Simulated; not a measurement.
Consider C3N4O3W···N2 (triplet).

```xyz
13

W     0.0278   -0.3697    0.0383
N     0.0291   -0.0323    2.1209
N     0.0646    0.1896    3.2321
C     0.1258   -0.1735   -1.9794
O     0.2053   -0.0432   -3.1335
N     2.1037   -0.0040    0.0606
N     3.2120    0.2305    0.1061
C    -1.9946   -0.1909    0.1252
O    -3.1503   -0.0715    0.1994
N     0.2357    2.7441    0.2431
N    -0.3112    3.5177   -0.3467
C    -0.1952   -2.3285   -0.2385
O    -0.3527   -3.4684   -0.4277
```

Geometry: PBE-D4/def2-SVP; core potentials replace the inner electrons of W.

Level of theory: UKS PBE0-D4/def2-TZVP.

What can the converged electron density, electron localisation function and spin density tell about the bonding?

Answer. W1···N10 (3.13 Å): the density falls to about 0.09 e/Å³ on the way; the ELF dips to about 0.10 between them.
N–N (1.13 Å): ρ is about 4.3 e/Å³ halfway; the ELF peaks at about 0.85 between the atoms: a short, multiple covalent bond.
C–O (1.16 Å): the density is about 3.8 e/Å³ at the midpoint; the ELF peaks at about 0.85 between the atoms; a multiple bond.
C–W (1.99 Å): the density is about 0.94 e/Å³ at the midpoint; the ELF peaks at about 0.90 in the valence shell of C, 0.6 Å from its nucleus, and is about 0.25 at the midpoint.
The unpaired spin (2 electrons) lies mostly on W1 (about 1.0), N7 (about 0.2), N3 (about 0.2), C8 (about 0.1), C4 (about 0.1), O9 (about 0.1) and O5 (about 0.1), in electrons by Hirshfeld's partition.

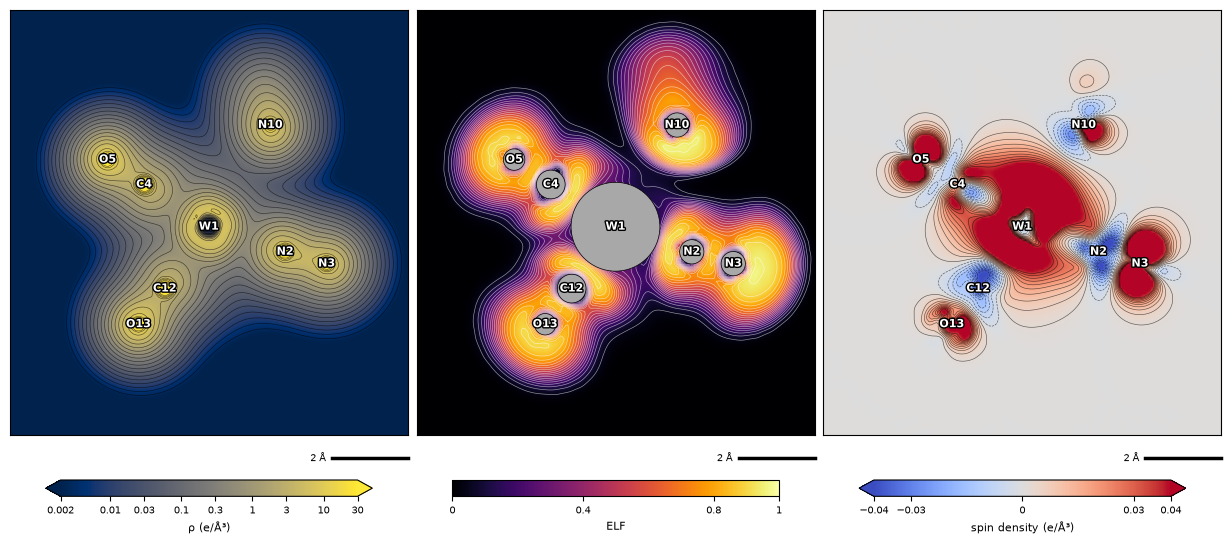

Computed electron density, electron localisation function and spin density on the plane of atoms C4, W1 and C12, in this order. Grey discs cover the atomic cores in the ELF map. 

The PBE0-D4/def2-TZVP single point behind this (13 atoms in its input) needed 6.5 s of wall time on one NVIDIA H100 GPU, with 2 threads of AMD EPYC 7R13. Command: `dft run in.yaml --threads 2 --pin off --events-out ev --progress --plain --max-ram 32768MiB --backend cuda --devices 0, --max-vram 18GiB`. The host and GPU were shared, and the program was a development build.
